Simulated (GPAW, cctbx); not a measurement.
# Structure factors of SnO by PBE, LDA, RPBE and r²SCAN

SnO (space group P4/nmm, No. 129); a = 3.857 Å and c = 5.004 Å. The same cell was run with PBE, LDA, RPBE and r²SCAN in GPAW, and the bars show how far three structure factors of the conventional cell lie from those by PBE. The cell and the atoms were relaxed with PBE first. Core electrons are frozen as in free atoms, for r²SCAN as in those by PBE.

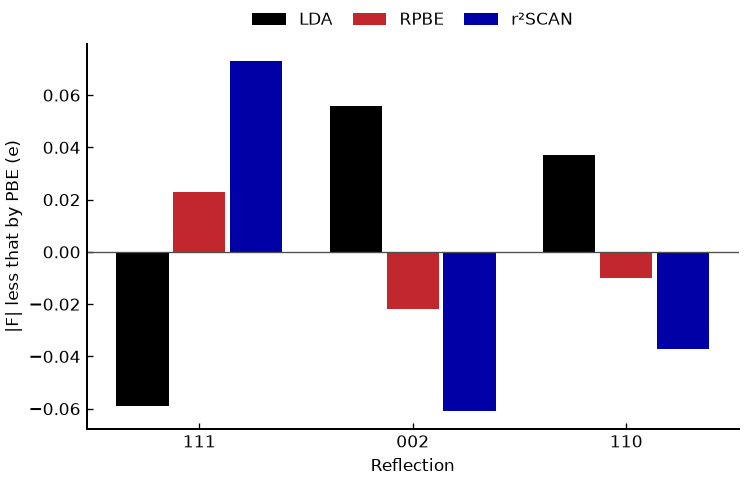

| functional | F(111) (e) | F(002) (e) | F(110) (e) |
| --- | --- | --- | --- |
| PBE | 2.437 | 66.559 | 70.236 |
| LDA | 2.378 | 66.615 | 70.273 |
| RPBE | 2.460 | 66.537 | 70.226 |
| r²SCAN | 2.510 | 66.498 | 70.199 |

The largest difference is 0.073 e, by r²SCAN on 111. For comparison, bonding itself changes |F| of 111 by 0.777 e with PBE, so the choice of functional is a small correction to it.

Values given without a source come from calculations.

Wall times of the underlying runs (SnO), on shared hosts:

| program | run | level | atoms | k-mesh | cutoff | hardware | runs | wall time |
| --- | --- | --- | --- | --- | --- | --- | --- | --- |
| GPAW | SCF and density | PBE | 4 | 5×5×4 | 550 eV | 4 MPI ranks of Arm Neoverse V2 | 1 | 7.7 s |
| GPAW | SCF and density | LDA | 4 | 5×5×4 | 550 eV | 4 MPI ranks of Arm Neoverse V2 | 1 | 7.6 s |
| GPAW | SCF and density | RPBE | 4 | 5×5×4 | 550 eV | 4 MPI ranks of Arm Neoverse V2 | 1 | 7.8 s |
| cctbx | structure factors | – | – | – | – | 1 thread of Arm Neoverse V2 | 2 | 0.24 to 0.25 s each |
| GPAW | SCF and density | r2SCAN | 4 | 5×5×4 | 550 eV | 4 MPI ranks of Arm Neoverse V2 | 1 | 16 s |

Each time is that of one step. Some steps read the files of earlier runs, which need not all be listed here.
